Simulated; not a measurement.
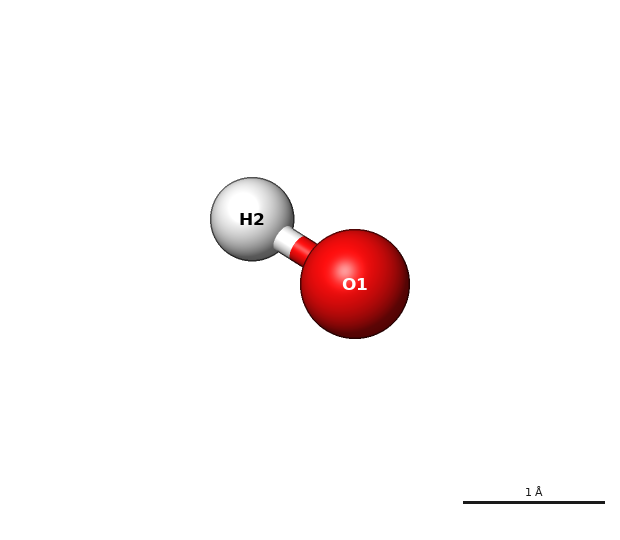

Atoms carry their numbers in the input. The species has charge −1 and is a spin singlet. Computed geometry: PBE0-D4/def2-TZVPD optimisation. No frequency run is at hand to confirm it as a minimum.

Give the bond lengths.

```tsv
bond	length (Å)
O1–H2	0.964
```

Cost: the PBE0-D4/def2-TZVPD relaxation behind this (2 atoms in its input) took 0.35 s (wall time) on 2 threads of AMD EPYC 9R45. The host was shared with other jobs. The program was a development build.
